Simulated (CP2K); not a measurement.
**A workflow on H2S2 (SMILES SS)**

Aim: energy and forces (B3LYP/TZVP-MOLOPT-PBE0-GTH), then energy and gradient, then energy and forces, then energy and gradient, then energy and gradient of H2S2. The setting varied is the starting guess. 

The calculation is run with CP2K 2026.2.

## Step 1: The structure to begin with

H2S2: 4 atoms, total charge 0, spin state singlet. SMILES: `SS`. The coordinates come from a GFN2-xTB relaxation.

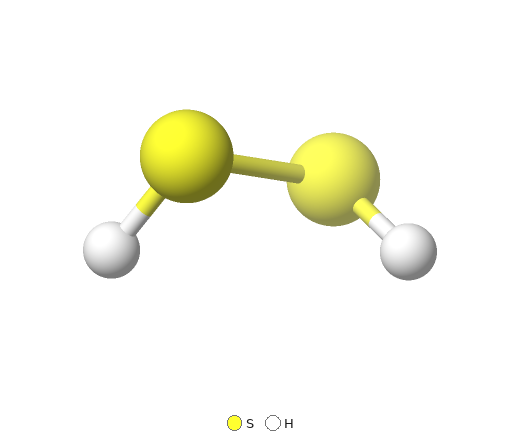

The structure, seen from a chosen angle (sulfur yellow, hydrogen white).

## Step 2: Energy and gradient at B3LYP/TZVP-MOLOPT-PBE0-GTH (core potential, admm exchange PBEX, admm type ADMM2) (run 1)

The input, molecule.xyz:

```xyz
4

S      0.766910    -0.797130     0.143430
S      0.033670     1.111880     0.078440
H     -0.206390    -1.349250     0.881770
H     -0.594200     1.034510    -1.103650
```

The input, gas.inp:

```
&GLOBAL
    PROJECT_NAME gas
    RUN_TYPE ENERGY_FORCE
    PRINT_LEVEL MEDIUM
&END

&FORCE_EVAL
    METHOD Quickstep
    &DFT
        BASIS_SET_FILE_NAME BASIS_MOLOPT_UZH
        BASIS_SET_FILE_NAME BASIS_ADMM_UZH
        POTENTIAL_FILE_NAME POTENTIAL_UZH
        CHARGE 0
        MULTIPLICITY 1
        &QS
            METHOD GPW
            EPS_DEFAULT 1.0E-10
        &END
        ! real-space grids
        &MGRID
            CUTOFF 400
            REL_CUTOFF 50
            NGRIDS 4
        &END
        ! no periodic images
        &POISSON
            PERIODIC NONE
            POISSON_SOLVER MULTIPOLE
        &END
        ! SCF settings
        &SCF
            SCF_GUESS ATOMIC
            EPS_SCF 1.0E-06
            MAX_SCF 150
            ADDED_MOS 3
            &DIAGONALIZATION
                ALGORITHM STANDARD
            &END
            &MIXING
                METHOD DIRECT_P_MIXING
                ALPHA 0.4
            &END
        &END
        ! exchange and correlation
        &XC
            &XC_FUNCTIONAL
                &HYB_GGA_XC_B3LYP
                &END
            &END
            &HF
                FRACTION 0.2
                &SCREENING
                    EPS_SCHWARZ 1.0E-09
                    SCREEN_ON_INITIAL_P F
                &END
                &INTERACTION_POTENTIAL
                    POTENTIAL_TYPE COULOMB
                &END
                &MEMORY
                    MAX_MEMORY 1050
                &END
            &END
        &END
        &AUXILIARY_DENSITY_MATRIX_METHOD
            ADMM_TYPE ADMM2
            EXCH_CORRECTION_FUNC PBEX
        &END
        &PRINT
            &MOMENTS
                PERIODIC F
                REFERENCE COM
                MAX_MOMENT 1
            &END
            &MO ON
                ENERGIES T
                OCCUPATION_NUMBERS T
                NDIGITS 6
                &EACH
                    QS_SCF 0
                &END
                ADD_LAST NUMERIC
            &END
            &HIRSHFELD OFF
            &END
        &END
    &END
    ! structure
    &SUBSYS
        &CELL
            ABC [angstrom] 8.4 9.5 9
            PERIODIC NONE
        &END
        &TOPOLOGY
            COORD_FILE_NAME molecule.xyz
            COORD_FILE_FORMAT XYZ
            &CENTER_COORDINATES
            &END
        &END
        &KIND S
            BASIS_SET ORB TZVP-MOLOPT-PBE0-GTH-q6
            BASIS_SET AUX_FIT admm-dzp-q6
            POTENTIAL GTH-PBE0-q6
        &END
        &KIND H
            BASIS_SET ORB TZVP-MOLOPT-PBE0-GTH-q1
            BASIS_SET AUX_FIT admm-dzp-q1
            POTENTIAL GTH-PBE0-q1
        &END
    &END
    &PRINT
        &FORCES ON
        &END
    &END
&END
```

Launch:

```console
$ OMP_NUM_THREADS=1 cp2k.psmp -i gas.inp > gas.out 2>&1
```

Standard output:

```text
CP2K| version string:                                       CP2K version 2026.2
[...]
 GLOBAL| Method name                                                        CP2K
[...]
 GLOBAL| Run type                                                   ENERGY_FORCE
[...]
 DFT| Spin restricted Kohn-Sham (RKS) calculation                            RKS
 DFT| Multiplicity                                                             1
[...]
 DFT| Charge                                                                   0
[...]
 FUNCTIONAL| HYB_GGA_XC_B3LYP:
[...]
 QS| Method:                                                                 GPW
[...]
 QS| Density cutoff [a.u.]:                                                200.0
[...]
 QS| Relative density cutoff [a.u.]:                                        25.0
[...]
                             - Atoms:                                          4
[...]
                             - Spherical basis functions:                     46
[...]
 Number of electrons:                                                         14
[...]
     1 P_Mix/Diag. 0.40E+00    2.8     1.19930404       -20.7963727514 -2.08E+01
[...]
    15 DIIS/Diag.  0.38E-06    2.6     0.00000038       -21.6200712368 -9.63E-13
  *** SCF run converged in    15 steps ***
[...]
  Overlap energy of the core charge distribution:               0.00000031758528
  Self energy of the core charge distribution:                -50.69216290122669
  Core Hamiltonian energy:                                     11.72811149173275
  Hartree energy:                                              22.53630001754922
  Exchange-correlation energy:                                 -4.24715774604879
  Hartree-Fock Exchange energy:                                -0.94516241642788
  Total energy:                                               -21.62007123683611
[...]
                     Mulliken Population Analysis
 #  Atom  Element  Kind  Atomic population                           Net charge
       1     S        1          6.108401                             -0.108401
       2     S        1          6.108804                             -0.108804
       3     H        2          0.891478                              0.108522
       4     H        2          0.891317                              0.108683
 # Total charge                             14.000000                 -0.000000
[...]
  Dipole moment [Debye]
    X= -0.1058810E+01 Y= -0.4193904E+00 Z= -0.2935618E+00  Total=      1.1760721
  Decoupling Energy:                                               0.0000036774
 ENERGY| Total FORCE_EVAL ( QS ) energy [hartree]            -21.620071236836463
 FORCES| Atomic forces [hartree/bohr]
 FORCES|   Atom     x               y               z               |f|
 FORCES|      1  4.45436250E-03 -5.16333753E-03  5.50159883E-04   6.84135042E-03
 FORCES|      2 -2.61030613E-04  6.82691346E-03  5.37413773E-04   6.85300649E-03
 FORCES|      3 -1.94513838E-03 -2.07175052E-03  6.34210300E-04   2.91168959E-03
 FORCES|      4 -2.24729558E-03  4.05954741E-04 -1.73465840E-03   2.86778250E-03
 FORCES| Sum     8.97922078E-07 -2.21984499E-06 -1.28744451E-05
 FORCES| Total atomic force                                       1.30952400E-05
[...]
```

Run time: 44 s. Hardware: 1 thread of Intel Xeon Platinum 8488C (Sapphire Rapids), shared host; peak memory 0.83 GiB.

## Step 3: Energy and gradient at B3LYP/TZVP-MOLOPT-PBE0-GTH (core potential, admm exchange PBEX, admm type ADMM2) (run 2)

molecule.xyz is that of step 2.

The input, job.inp:

```
&FORCE_EVAL
   METHOD QS
   &DFT
      BASIS_SET_FILE_NAME BASIS_MOLOPT_UZH
      BASIS_SET_FILE_NAME BASIS_ADMM_UZH
      POTENTIAL_FILE_NAME POTENTIAL_UZH
      ! Quickstep
      &QS
         METHOD GPW
         EPS_DEFAULT 1.0E-10
      &END QS
      &MGRID
         CUTOFF 400
         REL_CUTOFF 50
         NGRIDS 4
      &END MGRID
      ! isolated system
      &POISSON
         PERIODIC NONE
         POISSON_SOLVER MULTIPOLE
      &END POISSON
      ! self-consistent field
      &SCF
         SCF_GUESS CORE
         EPS_SCF 1.0E-06
         MAX_SCF 150
         ADDED_MOS 3
         &DIAGONALIZATION
            ALGORITHM STANDARD
         &END DIAGONALIZATION
         &MIXING
            METHOD DIRECT_P_MIXING
            ALPHA 0.4
         &END MIXING
      &END SCF
      &XC
         &XC_FUNCTIONAL
            &HYB_GGA_XC_B3LYP
            &END HYB_GGA_XC_B3LYP
         &END XC_FUNCTIONAL
         &HF
            FRACTION 0.2
            &SCREENING
               EPS_SCHWARZ 1.0E-09
            &END SCREENING
            &MEMORY
               MAX_MEMORY 1050
            &END MEMORY
         &END HF
      &END XC
      &AUXILIARY_DENSITY_MATRIX_METHOD
         ADMM_TYPE ADMM2
         EXCH_CORRECTION_FUNC PBEX
      &END AUXILIARY_DENSITY_MATRIX_METHOD
      &PRINT
         &MOMENTS
            PERIODIC F
            REFERENCE COM
            MAX_MOMENT 1
         &END MOMENTS
         &MO ON
            ENERGIES T
            OCCUPATION_NUMBERS T
            NDIGITS 6
            &EACH
               QS_SCF 0
            &END EACH
            ADD_LAST NUMERIC
         &END MO
         &HIRSHFELD OFF
         &END HIRSHFELD
      &END PRINT
   &END DFT
   ! structure
   &SUBSYS
      &CELL
         ABC 8.4 9.5 9
         PERIODIC NONE
      &END CELL
      &TOPOLOGY
         COORD_FILE_NAME molecule.xyz
         COORD_FILE_FORMAT XYZ
         &CENTER_COORDINATES
         &END CENTER_COORDINATES
      &END TOPOLOGY
      &KIND S
         BASIS_SET ORB TZVP-MOLOPT-PBE0-GTH-q6
         BASIS_SET AUX_FIT admm-dzp-q6
         POTENTIAL GTH-PBE0-q6
      &END KIND
      &KIND H
         BASIS_SET ORB TZVP-MOLOPT-PBE0-GTH-q1
         BASIS_SET AUX_FIT admm-dzp-q1
         POTENTIAL GTH-PBE0-q1
      &END KIND
   &END SUBSYS
   ! extra output
   &PRINT
      &FORCES ON
      &END FORCES
   &END PRINT
&END FORCE_EVAL
&GLOBAL
   PROJECT_NAME job
   RUN_TYPE ENERGY_FORCE
   PRINT_LEVEL MEDIUM
&END GLOBAL
```

Launch:

```console
$ OMP_NUM_THREADS=1 cp2k.psmp -i job.inp > job.out 2>&1
```

Standard output:

```text
CP2K| version string:                                       CP2K version 2026.2
[...]
 GLOBAL| Method name                                                        CP2K
[...]
 GLOBAL| Run type                                                   ENERGY_FORCE
[...]
 DFT| Spin restricted Kohn-Sham (RKS) calculation                            RKS
 DFT| Multiplicity                                                             1
[...]
 DFT| Charge                                                                   0
[...]
 FUNCTIONAL| HYB_GGA_XC_B3LYP:
[...]
 QS| Method:                                                                 GPW
[...]
 QS| Density cutoff [a.u.]:                                                200.0
[...]
 QS| Relative density cutoff [a.u.]:                                        25.0
[...]
                             - Atoms:                                          4
[...]
                             - Spherical basis functions:                     46
[...]
 Number of electrons:                                                         14
[...]
     1 P_Mix/Diag. 0.40E+00    2.8     3.70035612       -12.8255703864 -1.28E+01
[...]
    15 DIIS/Diag.  0.81E-06    2.7     0.00000082       -21.6200712368 -2.24E-12
  *** SCF run converged in    15 steps ***
[...]
  Overlap energy of the core charge distribution:               0.00000031758528
  Self energy of the core charge distribution:                -50.69216290122669
  Core Hamiltonian energy:                                     11.72811154374567
  Hartree energy:                                              22.53629995673191
  Exchange-correlation energy:                                 -4.24715773861824
  Hartree-Fock Exchange energy:                                -0.94516241505368
  Total energy:                                               -21.62007123683575
[...]
                     Mulliken Population Analysis
 #  Atom  Element  Kind  Atomic population                           Net charge
       1     S        1          6.108401                             -0.108401
       2     S        1          6.108804                             -0.108804
       3     H        2          0.891478                              0.108522
       4     H        2          0.891317                              0.108683
 # Total charge                             14.000000                  0.000000
[...]
  Dipole moment [Debye]
    X= -0.1058810E+01 Y= -0.4193890E+00 Z= -0.2935616E+00  Total=      1.1760715
  Decoupling Energy:                                               0.0000036774
 ENERGY| Total FORCE_EVAL ( QS ) energy [hartree]            -21.620071236836253
 FORCES| Atomic forces [hartree/bohr]
 FORCES|   Atom     x               y               z               |f|
 FORCES|      1  4.45436012E-03 -5.16332719E-03  5.50139928E-04   6.84133947E-03
 FORCES|      2 -2.61028296E-04  6.82692296E-03  5.37424213E-04   6.85301668E-03
 FORCES|      3 -1.94514487E-03 -2.07175616E-03  6.34216400E-04   2.91169926E-03
 FORCES|      4 -2.24728903E-03  4.05940546E-04 -1.73465500E-03   2.86777329E-03
 FORCES| Sum     8.97929726E-07 -2.21984667E-06 -1.28744558E-05
 FORCES| Total atomic force                                       1.30952514E-05
[...]
```

Run time: 44 s. Hardware: 1 thread of Intel Xeon Platinum 8488C (Sapphire Rapids), shared host; peak memory 0.83 GiB.

[end of part 1 of 2]
